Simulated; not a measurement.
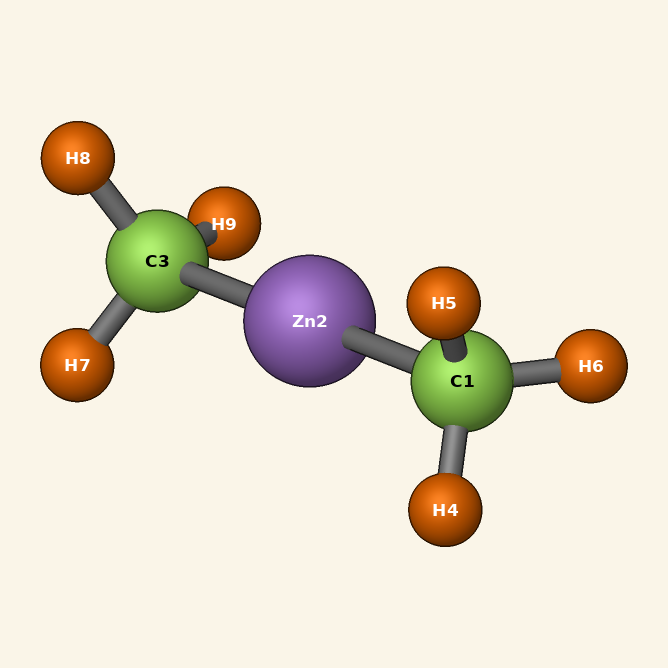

The questions are on Mulliken charges. The computed structure is the end point of a PBE0-D4/def2-TZVP optimisation. No frequency run is at hand to confirm it as a minimum. Properties computed with RKS PBE0-D4/def2-TZVP.

List the Mulliken charges.

```tsv
atom	value (e)
C1	−0.61
Zn2	0.42
C3	−0.61
H4	0.13
H5	0.13
H6	0.13
H7	0.13
H8	0.13
H9	0.13
```

Mulliken values depend strongly on the basis set and can even reverse the polarity of a bond.

Time and hardware: the PBE0-D4/def2-TZVP relaxation behind this (9 atoms in its input) needed 4 s on one NVIDIA H100 GPU, with 4 threads (processor not recorded). The GPU was shared, so the time is rough. The program was a development build.
